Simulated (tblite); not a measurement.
**Frequency calculation, with input and output: C4H13AlFN**

- system: C4H13AlFN
- method: GFN2-xTB harmonic vibrations, gas phase (tblite 0.8.0)

It belongs to a series of runs on one base structure; here: H on Al replaced by iPr.

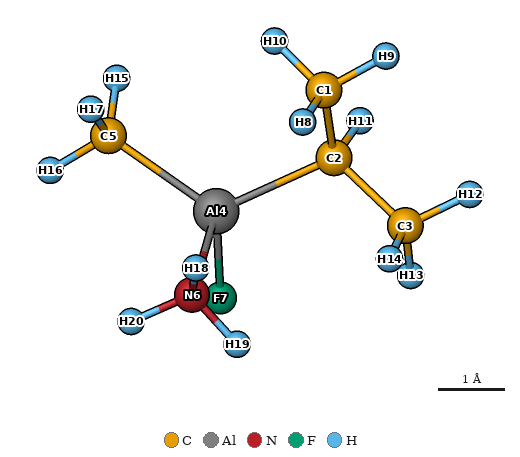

Fig. 1: The structure (ball-and-stick view, seen at a tilt; atoms are numbered from 1 in the order of the input). Sticks mark near contacts.

### Input
```
{"job": {"kind": "ir", "xc": "GFN2-xTB", "basis": "xTB"}, "charge": 0, "multiplicity": 1}
C      1.473971     0.287471     1.219284
C      1.080665     0.600881    -0.230056
C      1.899700    -0.266873    -1.197845
Al    -0.927244     0.490484    -0.501703
C     -2.150832     1.128028     0.938729
N     -1.230486    -1.593462    -0.445183
F     -1.456468     0.547691    -2.085168
H      1.256554    -0.752129     1.465756
H      2.538572     0.456463     1.391646
H      0.912433     0.917351     1.906318
H      1.400228     1.640733    -0.412306
H      2.967587    -0.054865    -1.117289
H      1.592145    -0.079421    -2.226404
H      1.757154    -1.327599    -0.986063
H     -1.952188     2.169787     1.204402
H     -3.204242     1.094154     0.645623
H     -2.067564     0.565050     1.871741
H     -0.853962    -2.100305     0.348190
H     -0.809219    -1.955454    -1.296627
H     -2.231953    -1.757306    -0.496081
```

The first line tells a small driver script what to run in tblite; the rest is the geometry in Å.

Launch command:
```bash
OMP_NUM_THREADS=1 python <driver script> task.json out
```

### The program's output
```
mode    cm-1     km/mol
  1      26.4      1.79
  2      62.6      0.52
  3      79.8      2.25
  4      83.8      3.28
  5      96.9      9.46
  6     117.6      8.58
  7     130.4      2.47
  8     154.3      8.06
  9     204.7      5.47
 10     209.6      7.22
 11     225.0      3.62
 12     245.0      3.86
 13     330.0     16.56
 14     362.7     31.82
 15     388.2     45.80
 16     397.1     75.12
 17     481.8      3.59
 18     563.9     59.63
 19     575.2    149.43
 20     652.6    266.21
 21     756.4    235.70
 22     916.7     16.18
 23     927.9      5.10
 24     983.2     11.81
 25     986.5      8.78
 26    1105.9      0.03
 27    1161.8      5.58
 28    1198.7    264.08
 29    1255.4      4.13
 30    1304.0      0.20
 31    1338.7      9.44
 32    1399.8      0.21
 33    1411.9      0.22
 34    1477.0      3.35
 35    1484.5     27.80
 36    1489.2      8.66
 37    1490.2     47.48
 38    1500.0      2.21
 39    1509.2      3.40
 40    1512.4      1.42
 41    1517.8      2.63
 42    2829.3     69.37
 43    2937.9     72.40
 44    2944.4     59.56
 45    2959.5     20.08
 46    2965.1     10.99
 47    2968.8    151.48
 48    2980.4     16.65
 49    2988.5    121.12
 50    3000.9     36.55
 51    3018.8     36.48
 52    3390.6     26.45
 53    3397.9     10.40
 54    3430.4     12.81
```

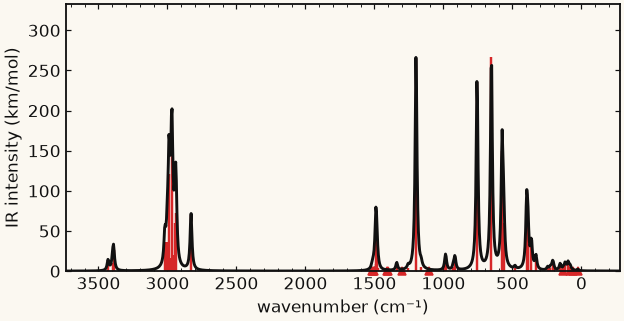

Fig. 2: Harmonic infrared spectrum, unscaled: sticks (degenerate modes added up, dark ones marked on the axis) with a Lorentzian envelope of 16 cm⁻¹ full width, scaled to the tallest stick. 54 modes from 26 to 3430 cm⁻¹, none imaginary. The strongest line is at 653 cm⁻¹ (266 km/mol).

### Key numbers

- outcome: converged
- total energy: −652.6387 eV
- zero-point energy: 102.8250 kcal/mol
- hardware: 1 CPU thread, shared host
- wall time: 2 s
- peak memory: 0.18 GiB

Hardware used: one thread of Intel Xeon at 2.7 GHz. The machine was shared with other jobs.
